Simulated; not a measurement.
## Dielectric response of BaS (110) films

Aim: the electronic and static ε of rocksalt BaS (110) from films of several thicknesses in a field.

Program: an electronic-structure code. Level of theory: plane-wave DFT, PBEsol, built-in PAW. Results are calculated unless marked as measured.

### Step 1. The structure

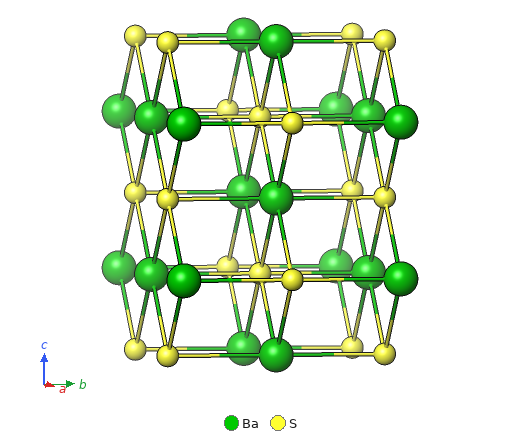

The cell as given, from the side, with the c axis up (barium green, sulfur yellow). 2×1×1 cells are drawn. Some periodic images of atoms are drawn too.

The cell holds 10 atoms: 5 Ba and 5 S. Its edges and angles: a = 4.518 Å, b = 6.390 Å, c = 27.037 Å, α = 90.0°, β = 90.0°, γ = 90.0°. It derives from BaS (rocksalt BaS). Vacuum lies along c.

### Step 2. Relaxation, 10 atoms, units 5

The structure is relaxed first, because levels and dipoles at a surface follow the positions of the outer atoms.

Contents of input.yaml:

```yaml
crystal:
  lattice:
    - [4.51841233, 0.0, 0.0]
    - [0.0, 6.39, 0.0]
    - [0.0, 0.0, 27.0368246636]
  atoms:
    - { symbol: Ba, position: [0.5, 0.5, 0.3328793271] }
    - { symbol: S, position: [0.5, 0.0, 0.3328793271] }
    - { symbol: Ba, position: [0.0, 0.0, 0.4164396635] }
    - { symbol: S, position: [0.0, 0.5, 0.4164396635] }
    - { symbol: Ba, position: [0.5, 0.5, 0.5] }
    - { symbol: S, position: [0.5, 0.0, 0.5] }
    - { symbol: Ba, position: [0.0, 0.0, 0.5835603365] }
    - { symbol: S, position: [0.0, 0.5, 0.5835603365] }
    - { symbol: Ba, position: [0.5, 0.5, 0.6671206729] }
    - { symbol: S, position: [0.5, 0.0, 0.6671206729] }
kpoints:
  mp_grid: { grid: [6, 4, 1] }
hamiltonian:
  xc: pbesol
scf:
  occupations: { method: fixed }
  convergence: { dr2_threshold: 1.0e-09 }
efield:
  axis: 3
  dipole_correction: true
  ramp_position: 0.97
  ramp_width: 0.06
relax:
  f_tol: 0.003
  max_steps: 100
output:
  write_potential: true
  write_density: true
  volumetric_format: npy
```

Run with:

```console
$ dft run input.yaml --threads 4 --pin off --max-ram 8192MiB --backend cpu --events-out ev --progress --plain --runs-dir out
```

Numbers of over 12 decimals in the logs are rounded to 6 here.

What it wrote:

```text
Engine: dft, x86_64-unknown-linux-gnu
Pseudopotentials: kind: paw
Pseudopotential: Ba, paw, valence charge 10, recommended cutoff 420 eV (normal), Ba.paw
Pseudopotential: S, paw, valence charge 6, recommended cutoff 420 eV (normal), S.paw
Functional definition: PBEsol
  exchange = pbesol_x
  correlation = pbesol_c
Crystal: 10 atoms, lattice volume = 780.625 Å³
Basis set: ecut = 420 eV, 15261 PW (Γ), exchange–correlation on 64×90×384 points (8 copies of the dense FFT grid, shifted against one another)
Bands: 50, of which v1, the nominal top of the filled ones, is band 40 counted from 1 (39 counted from 0)
Symmetry: 4 space group operations
k-points: 12 of 24
Non-local potential: Ba, projectors of the file, l = 0: 3, l = 1: 2, l = 2: 2, l = 3: 2
Non-local potential: S, projectors of the file, l = 0: 2, l = 1: 2, l = 2: 2
PAW form: soft (Blöchl's): semilocal exchange-correlation on the pseudo side does not see the compensation charge
PAW frozen core: Ba, regenerated for the run's functional, and the local potential with it (the file was generated under x = pbe(κ = 0.804, μ = 0.219515), c = pbe(β = 0.066725))
PAW frozen core: S, regenerated for the run's functional, and the local potential with it (the file was generated under x = pbe(κ = 0.804, μ = 0.219515), c = pbe(β = 0.066725))
PAW one-centre angular grid: Ba, 194 points (default); XC on 64 Gauss nodes
PAW one-centre angular grid: S, 110 points (default); XC on 64 Gauss nodes
Initial density: superposition of atomic densities (neutral atoms: chi_scale 0, normalization atom), corrected by the library's trained network
Initial wavefunctions: pseudopotential atomic-orbital guess
Functional: x = pbesol(κ = 0.804, μ = 0.123457), c = pbesol(β = 0.046)
SCF iter   1: F=—  HF=-33756.104229 eV  |F-HF|=—  |Δ(HF+E_count)|=         —  Δρ=2.60e-3  dr2=1.23e-1  ethr=1.77e-3  p=0.000 e·Å  D=9.75e-14 V/Å  ΔV_dip=-0.00 eV  dr2_dipole=6.91e-10  V_vac-E_F(+/−)=3.68/3.68 eV  ⟨swp⟩=8.8  Hψ=3203  notcnv=0  defer=95
efield: sawtooth ramp at fractional position 0.9700 (set: `efield.ramp_position`, or a place that a band, a saddle search or an elastic batch's reference lends), width 0.0600; the density the first Hamiltonian is built on has a dipole p = 0.000 e·Å; the dipole correction subtracts the counter field D = 9.75e-14 V/Å, which shifts the + side's vacuum level by -0.00 eV against the − side's; the planar-averaged density in the ramp window peaks in size at 3.4e-6 e/Å³
preconditioner: auto → Resta (q_TF=auto, 1.866 Å⁻¹)  ε∞=2.1  [insulator: Δε(μ)=1.461 eV  Ē_g=10.622 eV  n_scr=92 (ndim 8)  ℏωp=11.1 eV  f_vac=0.530  ε∞_Penn≈2.1  vacuum switching on, ρ_ref=8.2e-3 e/Å³]
SCF iter   2: F=—  HF=-33756.075261 eV  |F-HF|=—  |Δ(HF+E_count)|=   2.90e-2  Δρ=6.71e-4  dr2=4.33e-3  ethr=1.53e-4  p=0.000 e·Å  D=4.66e-6 V/Å  ΔV_dip=-0.00 eV  dr2_dipole=1.79e-9  V_vac-E_F(+/−)=3.68/3.68 eV  ⟨swp⟩=4.1  Hψ=1061  notcnv=0  defer=94
density mixer auto → msr1: gapped (density of states about μ 0.08 of a free-electron gas's, 92 screened modes)
SCF iter   3: F=—  HF=-33756.076345 eV  |F-HF|=—  |Δ(HF+E_count)|=   1.08e-3  Δρ=3.48e-4  dr2=1.07e-3  ethr=5.41e-6  p=-0.000 e·Å  D=-3.00e-6 V/Å  ΔV_dip=0.00 eV  dr2_dipole=4.21e-10  V_vac-E_F(+/−)=3.63/3.63 eV  ⟨swp⟩=4.0  Hψ=1015  notcnv=0  defer=97
SCF iter   4: F=—  HF=-33756.076902 eV  |F-HF|=—  |Δ(HF+E_count)|=   5.57e-4  Δρ=1.08e-4  dr2=4.91e-4  ethr=1.34e-6  p=0.000 e·Å  D=5.86e-6 V/Å  ΔV_dip=-0.00 eV  dr2_dipole=2.37e-9  V_vac-E_F(+/−)=3.62/3.62 eV  ⟨swp⟩=4.5  Hψ=1047  notcnv=0  defer=96
SCF iter   5: F=—  HF=-33756.076841 eV  |F-HF|=—  |Δ(HF+E_count)|=   6.12e-5  Δρ=2.82e-5  dr2=7.93e-6  ethr=6.13e-7  p=-0.000 e·Å  D=-6.80e-7 V/Å  ΔV_dip=0.00 eV  dr2_dipole=2.70e-11  V_vac-E_F(+/−)=3.61/3.61 eV  ⟨swp⟩=2.5  Hψ=747  notcnv=0  defer=96
SCF iter   6: F=—  HF=-33756.076845 eV  |F-HF|=—  |Δ(HF+E_count)|=   4.21e-6  Δρ=1.03e-5  dr2=1.28e-6  ethr=9.91e-9  p=0.000 e·Å  D=5.10e-7 V/Å  ΔV_dip=-0.00 eV  dr2_dipole=2.58e-11  V_vac-E_F(+/−)=3.61/3.61 eV  ⟨swp⟩=2.1  Hψ=1024  notcnv=0  defer=96
SCF iter   7: F=—  HF=-33756.077001 eV  |F-HF|=—  |Δ(HF+E_count)|=   1.56e-4  Δρ=3.23e-6  dr2=1.17e-7  ethr=1.60e-9  p=-0.000 e·Å  D=-4.19e-7 V/Å  ΔV_dip=0.00 eV  dr2_dipole=1.13e-11  V_vac-E_F(+/−)=3.61/3.61 eV  ⟨swp⟩=2.0  Hψ=877  notcnv=0  defer=91
SCF iter   8: F=—  HF=-33756.077001 eV  |F-HF|=—  |Δ(HF+E_count)|=   6.91e-8  Δρ=8.45e-7  dr2=7.22e-9  ethr=1.46e-10  p=0.000 e·Å  D=3.29e-7 V/Å  ΔV_dip=-0.00 eV  dr2_dipole=8.35e-12  V_vac-E_F(+/−)=3.61/3.61 eV  ⟨swp⟩=2.7  Hψ=1011  notcnv=0  defer=91
SCF iter   9: F=-33756.077001 eV  HF=-33756.077001 eV  |F-HF|=2.26e-10  |Δ(HF+E_count)|=   8.86e-9  Δρ=2.04e-7  dr2=4.74e-10  ethr=1.25e-12  p=-0.000 e·Å  D=-5.13e-7 V/Å  ΔV_dip=0.00 eV  dr2_dipole=2.00e-11  V_vac-E_F(+/−)=3.61/3.61 eV  ⟨swp⟩=9.2  Hψ=3802  notcnv=0
SCF 1 converged in 9 iterations: F = -33756.077001 eV  dr2 = 4.74e-10
  greatest PAW one-centre occupation: 0.955 electrons in one spin orbital (limit 2), on the Ba atom at site 6 (counted from 0), in its partial waves of l = 0
relax step   1: F+E_penalty+E_count = -33756.07700123 eV  Δ(F+E_penalty+E_count) = +0.000e0 eV  max|allowed force component| = 6.657e-1 eV/Å  Δτ_max = 0.0000 Å  (9 SCF iters, accepted)
Initial density: handed on by an earlier stage of this run
Initial wavefunctions: those handed on with the density
iter 1 solved again at ethr=2.39e-4 eV; its pass at ethr=3.10e-3 eV (dr2=1.91e-1 eV) is discarded
SCF iter   1: F=—  HF=-33756.336035 eV  |F-HF|=—  |Δ(HF+E_count)|=         —  Δρ=3.11e-3  dr2=1.95e-1  ethr=2.39e-4  p=-0.000 e·Å  D=-5.13e-7 V/Å  ΔV_dip=0.00 eV  dr2_dipole=2.10e-10  V_vac-E_F(+/−)=3.75/3.75 eV  ⟨swp⟩=1.9  Hψ=2586  notcnv=0  defer=88
efield: sawtooth ramp at fractional position 0.9700 (set: `efield.ramp_position`, or a place that a band, a saddle search or an elastic batch's reference lends), width 0.0600; the density the first Hamiltonian is built on has a dipole p = -0.000 e·Å; the dipole correction subtracts the counter field D = -5.13e-7 V/Å, which shifts the + side's vacuum level by +0.00 eV against the − side's; the planar-averaged density in the ramp window peaks in size at 4.3e-8 e/Å³
preconditioner: auto → Resta (q_TF=auto, 1.866 Å⁻¹)  ε∞=2.1  [insulator: Δε(μ)=1.630 eV  Ē_g=10.624 eV  n_scr=92 (ndim 8)  ℏωp=11.1 eV  f_vac=0.545  ε∞_Penn≈2.1  vacuum switching on, ρ_ref=8.2e-3 e/Å³]
[...]
SCF iter   8: F=—  HF=-33756.340669 eV  |F-HF|=—  |Δ(HF+E_count)|=   1.02e-7  Δρ=7.40e-7  dr2=5.17e-9  ethr=6.14e-11  p=-0.000 e·Å  D=-7.96e-8 V/Å  ΔV_dip=0.00 eV  dr2_dipole=1.52e-12  V_vac-E_F(+/−)=3.74/3.74 eV  ⟨swp⟩=2.3  Hψ=930  notcnv=0  defer=77  κ⁻¹=6.6e-8(r=7)
SCF iter   9: F=-33756.340669 eV  HF=-33756.340669 eV  |F-HF|=4.51e-10  |Δ(HF+E_count)|=   5.31e-9  Δρ=2.55e-7  dr2=6.09e-10  ethr=1.25e-12  p=-0.000 e·Å  D=-3.83e-7 V/Å  ΔV_dip=0.00 eV  dr2_dipole=2.05e-12  V_vac-E_F(+/−)=3.74/3.74 eV  ⟨swp⟩=8.4  Hψ=3739  notcnv=0
SCF 3 converged in 9 iterations: F = -33756.340669 eV  dr2 = 6.09e-10
relax step   3: F+E_penalty+E_count = -33756.34066861 eV  Δ(F+E_penalty+E_count) = -2.023e-2 eV  max|allowed force component| = 5.635e-2 eV/Å  Δτ_max = 0.1205 Å  (9 SCF iters, accepted)
[...]
relax step   4: F+E_penalty+E_count = -33756.34248339 eV  Δ(F+E_penalty+E_count) = -1.815e-3 eV  max|allowed force component| = 5.063e-3 eV/Å  Δτ_max = 0.0275 Å  (8 SCF iters, accepted)
SCF iter   1: F=—  HF=-33756.342340 eV  |F-HF|=—  |Δ(HF+E_count)|=         —  Δρ=2.45e-5  dr2=6.90e-6  ethr=2.99e-7  p=0.000 e·Å  D=7.42e-8 V/Å  ΔV_dip=-0.00 eV  dr2_dipole=2.69e-13  V_vac-E_F(+/−)=3.76/3.76 eV  ⟨swp⟩=3.3  Hψ=1068  notcnv=0  defer=92
efield: sawtooth ramp at fractional position 0.9700 (set: `efield.ramp_position`, or a place that a band, a saddle search or an elastic batch's reference lends), width 0.0600; the density the first Hamiltonian is built on has a dipole p = 0.000 e·Å; the dipole correction subtracts the counter field D = 7.42e-8 V/Å, which shifts the + side's vacuum level by -0.00 eV against the − side's; the planar-averaged density in the ramp window peaks in size at 5.3e-8 e/Å³
preconditioner: auto → Resta (q_TF=auto, 1.866 Å⁻¹)  ε∞=2.1  [insulator: Δε(μ)=1.611 eV  Ē_g=10.442 eV  n_scr=92 (ndim 8)  ℏωp=11.1 eV  f_vac=0.546  ε∞_Penn≈2.1  vacuum switching on, ρ_ref=7.9e-3 e/Å³]
SCF iter   2: F=—  HF=-33756.342491 eV  |F-HF|=—  |Δ(HF+E_count)|=   1.51e-4  Δρ=1.27e-5  dr2=1.53e-6  ethr=8.63e-9  p=-0.000 e·Å  D=-1.15e-8 V/Å  ΔV_dip=0.00 eV  dr2_dipole=9.14e-14  V_vac-E_F(+/−)=3.76/3.76 eV  ⟨swp⟩=2.1  Hψ=908  notcnv=0  defer=66  κ⁻¹=1.0e0(r=1)
density mixer auto → broyden: gapped, where msr1 would fit the directions that read negative (density of states about μ 0.08 of a free-electron gas's, 92 screened modes)
SCF iter   3: F=—  HF=-33756.342491 eV  |F-HF|=—  |Δ(HF+E_count)|=   3.22e-7  Δρ=4.36e-6  dr2=1.84e-7  ethr=1.91e-9  p=0.000 e·Å  D=6.61e-8 V/Å  ΔV_dip=-0.00 eV  dr2_dipole=1.68e-13  V_vac-E_F(+/−)=3.76/3.76 eV  ⟨swp⟩=2.7  Hψ=1046  notcnv=0  defer=66  κ⁻¹=1.2e-1(r=2)
SCF iter   4: F=—  HF=-33756.342491 eV  |F-HF|=—  |Δ(HF+E_count)|=   8.17e-8  Δρ=1.07e-6  dr2=1.22e-8  ethr=2.29e-10  p=-0.000 e·Å  D=-1.64e-8 V/Å  ΔV_dip=0.00 eV  dr2_dipole=1.02e-13  V_vac-E_F(+/−)=3.76/3.76 eV  ⟨swp⟩=2.4  Hψ=810  notcnv=0  defer=66  κ⁻¹=1.3e-2(r=3)
SCF iter   5: F=—  HF=-33756.342491 eV  |F-HF|=—  |Δ(HF+E_count)|=   9.43e-9  Δρ=4.43e-7  dr2=1.90e-9  ethr=1.52e-11  p=0.000 e·Å  D=4.05e-8 V/Å  ΔV_dip=-0.00 eV  dr2_dipole=2.97e-15  V_vac-E_F(+/−)=3.76/3.76 eV  ⟨swp⟩=2.0  Hψ=961  notcnv=0  defer=66  κ⁻¹=1.2e-3(r=4)
SCF iter   6: F=-33756.342491 eV  HF=-33756.342491 eV  |F-HF|=3.71e-10  |Δ(HF+E_count)|=   2.50e-9  Δρ=1.44e-7  dr2=1.89e-10  ethr=1.25e-12  p=0.000 e·Å  D=3.66e-8 V/Å  ΔV_dip=-0.00 eV  dr2_dipole=1.38e-15  V_vac-E_F(+/−)=3.76/3.76 eV  ⟨swp⟩=7.6  Hψ=3409  notcnv=0
SCF 5 converged in 6 iterations: F = -33756.342491 eV  dr2 = 1.89e-10
relax step   5: F+E_penalty+E_count = -33756.34249111 eV  Δ(F+E_penalty+E_count) = -7.716e-6 eV  max|allowed force component| = 1.092e-3 eV/Å  Δτ_max = 0.0016 Å  (6 SCF iters, accepted)
NSCF: frozen V_eff on 12 k-points
the search or the solves at the SCF's close seem to have found levels that the self-consistency loop had missed (the run counts 1). By its estimate they hold under 1e-12 electrons; where the run keeps them, the occupations were computed again with them
WARN: The output density's exchange-correlation potential varies sharply where the density is thin. Do not read a vacuum level from v_tot or v_xc, or from such a field of the output density. On a cell that repeats whose density bears no net charge and no dipole along the vacuum's axis use v_es (v_loc + v_h of the components); under efield.dipole_correction with no amplitude use v_es + v_field, which holds any externa [...]
SCF converged after 6 iterations
Stability not checked: this state was not tested for a lower state beside it, because the mixer in use, unlike msr1, does not test its closes by its own steps (another_mixer; see scf.mixing.algorithm and scf.lower_state_search)
Free energy (F): -33756.342491 eV
Harris-Foulkes:  -33756.342491 eV  (|F-HF|=3.71e-10)
Internal energy: -33756.342491 eV  (E = F + TS)
E sigma→0 (E₀):  -33756.342491 eV
Fermi energy:    0.463639 eV
Dipole field:    D = 0.000000 V/Å  (p = 0.000000 e·Å, saw-weighted, corrected)
Work function:   Φ+ = 3.7637 eV   Φ− = 3.7637 eV
Levels:          The Fermi level and band energies are counted from a zero that moves with the ramp; work functions are not
--- Per-component energies (eV) ---
  E_band       = -734.629058
  E_kinetic    = 1377.859525
  E_local      = -34526.882249  (includes V_loc(G=0)·N_el)
  E_nonlocal   = 433.729889
  E_hartree    = 16654.500715
  E_xc         = -1318.035747
  E_vxc        = -1118.718597  (∫ρ·V_xc dr)
  E_paw        = -28623.126100  (= ΣΔE_a)
  E_vpaw       = -209.620052  (= ΣTr[D̂ρ^β])
  E_aug_tail   = -0.000002  (compensation charges beyond the density's cutoff)
  E_efield     = 0.000000  (sawtooth field / dipole correction)
  E_vefield    = -0.000000  (∫n·V_field dr)
  E_ewald      = 12244.544566
  E_core_change = 1.066912  (= ΣΔE_core)
  E_smearing   = -0.000000  (= −TS)
  E_closure    = -0.000000  (closes the sum)
  Σ components = -33756.342491   (vs F -33756.342491, Δ=0.00e0)
--- Forces (eV/Å), atoms counted from 1 ---
  atom   1  Ba     0.00000000     0.00000000    -0.00089466
  atom   2  S      0.00000000     0.00000000     0.00088327
  atom   3  Ba     0.00000000     0.00000000    -0.00109183
  atom   4  S      0.00000000     0.00000000     0.00046206
  atom   5  Ba     0.00000000     0.00000000    -0.00000000
  atom   6  S      0.00000000     0.00000000     0.00000022
  atom   7  Ba     0.00000000     0.00000000     0.00109132
  atom   8  S      0.00000000     0.00000000    -0.00046131
  atom   9  Ba     0.00000000     0.00000000     0.00089377
  atom  10  S      0.00000000     0.00000000    -0.00088277
  max |Σ_I F_I| component: 4.81e-8 eV/Å
--- Band table (eV; the first three rows and the last of 12) ---
  k-point 0: bands = [... 36 lower, 0.0782, 0.2050, 0.2476, 0.4636, 2.0750, 2.6053, 2.8815, 3.1646, ... 6 higher]
  k-point 1: bands = [... 36 lower, -0.2798, 0.1472, 0.1910, 0.4005, 2.1542, 2.7922, 3.0024, 3.2052, ... 6 higher]
  k-point 2: bands = [... 36 lower, -0.3267, 0.0932, 0.1357, 0.3430, 2.2539, 2.9652, 3.1360, 3.2610, ... 6 higher]
  k-point 11: bands = [... 36 lower, -0.3196, -0.1120, 0.0348, 0.0696, 3.5257, 3.5508, 3.9076, 3.9170, ... 6 higher]
--- Relaxed structure (5 steps of the walk, 5 accepted, 0 SCFs on fresh bases) ---
  F+E_penalty+E_count = -33756.34249111 eV   max|allowed force component| = 1.092e-3 eV/Å
  atoms:
    - { symbol: Ba, position: [0.5, 0.5, 0.340578] }
    - { symbol: S, position: [0.5, 0.0, 0.340184] }
    - { symbol: Ba, position: [0.0, 0.0, 0.415474] }
    - { symbol: S, position: [0.0, 0.5, 0.415269] }
    - { symbol: Ba, position: [0.5, 0.5, 0.500000] }
    - { symbol: S, position: [0.5, 0.0, 0.500000] }
    - { symbol: Ba, position: [0.0, 0.0, 0.584526] }
    - { symbol: S, position: [0.0, 0.5, 0.584731] }
    - { symbol: Ba, position: [0.5, 0.5, 0.659422] }
    - { symbol: S, position: [0.5, 0.0, 0.659816] }
```

Elapsed: 82 s, on 4 threads of Intel Xeon at 2.70GHz, shared host; peak memory 1.3 GiB; 5 min of CPU time.

Relaxation path:

```tsv
step	energy less that of the first step (eV)	largest force component (eV/Å)
1	0.0000	0.6657
2	-0.2434	0.2275
3	-0.2637	0.0563
4	-0.2655	0.0051
5	-0.2655	0.0011
```

Forces are held to the 4 operations that the run works with; a distortion that breaks them can't arise in this run.

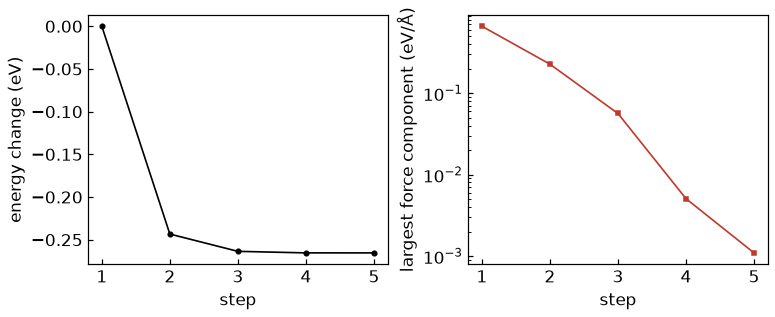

Energy and largest force along the relaxation.

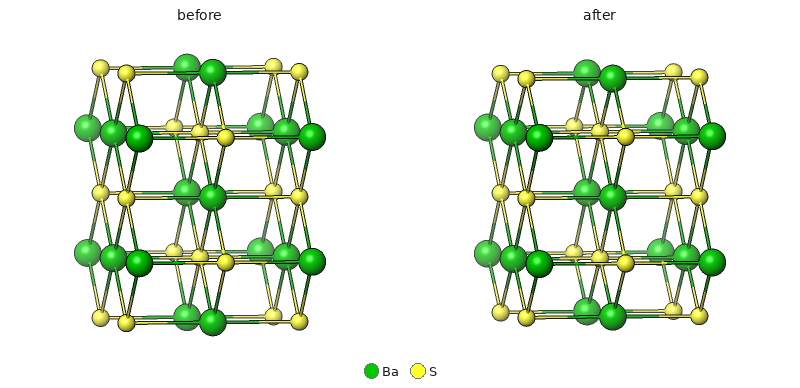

Before and after, at one scale.

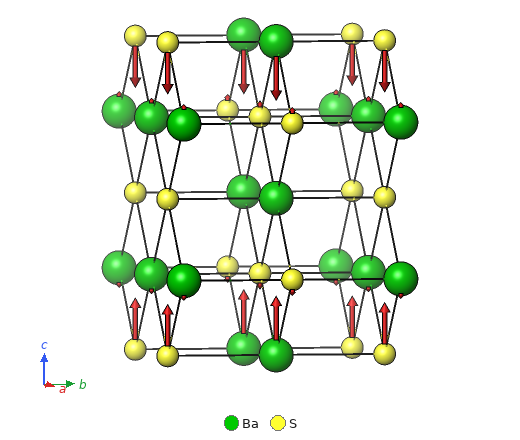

Displacements in the relaxation, exaggerated; the longest in the cell stands for 0.21 Å. 2×1×1 cells are drawn. Some periodic images of atoms are drawn too.

The atoms that moved most (Å):

```tsv
atom	dx	dy	dz	length
Ba1	0.000	0.000	0.208	0.208
Ba9	0.000	0.000	-0.208	0.208
S10	0.000	0.000	-0.197	0.197
S2	0.000	0.000	0.197	0.197
S4	0.000	0.000	-0.032	0.032
S8	0.000	0.000	0.032	0.032
Ba7	0.000	0.000	0.026	0.026
Ba3	0.000	0.000	-0.026	0.026
```

This step gave:

```
gap on the k-mesh             : 1.611 eV
dipole along the normal       : 4.88e-8 e·Å
ionisation energy, upper face : 3.764 eV
electron affinity, upper face : 2.153 eV
```

Running mean over 2.259 Å of the planar mean; the ramp of the sawtooth is left out. Electron's electrostatic potential energy less the highest filled level against z:

```tsv
z (Å)	electron's electrostatic potential energy less the highest filled level (eV)
4	3.76
5	3.76
6	3.74
7	3.47
8	0.846
9	-2.28
10	-3.38
11	-2.91
12	-2.48
13	-2.53
14	-2.54
15	-2.47
16	-2.87
17	-3.39
18	-2.33
19	0.698
20	3.44
21	3.74
22	3.76
23	3.76
```

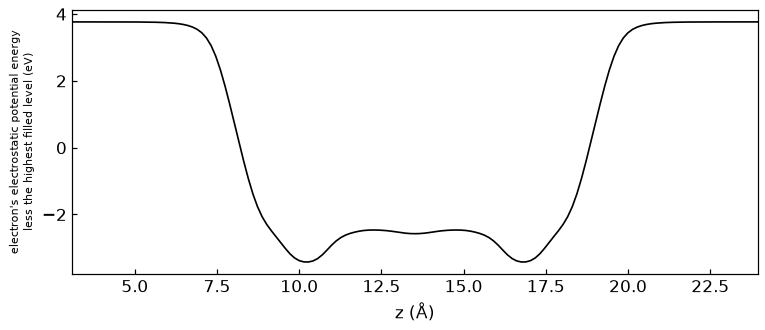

Electron's electrostatic potential energy less the highest filled level, plotted against z.

The relaxation took 5 steps and lowered the energy by 0.27 eV; the largest force on the free atoms ends at 0.0011 eV/Å.

The gap is 1.61 eV, with the valence edge 3.76 eV and the conduction edge 2.15 eV under the upper vacuum level.

(Continued in part 2 of 5.)

[Logs are printed without paths, hosts, clocks, repeated set-up lines and the standing remarks that a program may print on its own settings, such as how far it seeks lower states.]

[Hosts, paths, dates, database ids (printed as entryN), source tags and the programs' standing remarks are cut or masked in the printed files.]

[Maps of the electrostatic potential energy from the program leave out the sawtooth potential of an applied field or a dipole correction, so their vacuum need not be flat; planar profiles and work functions include it.]
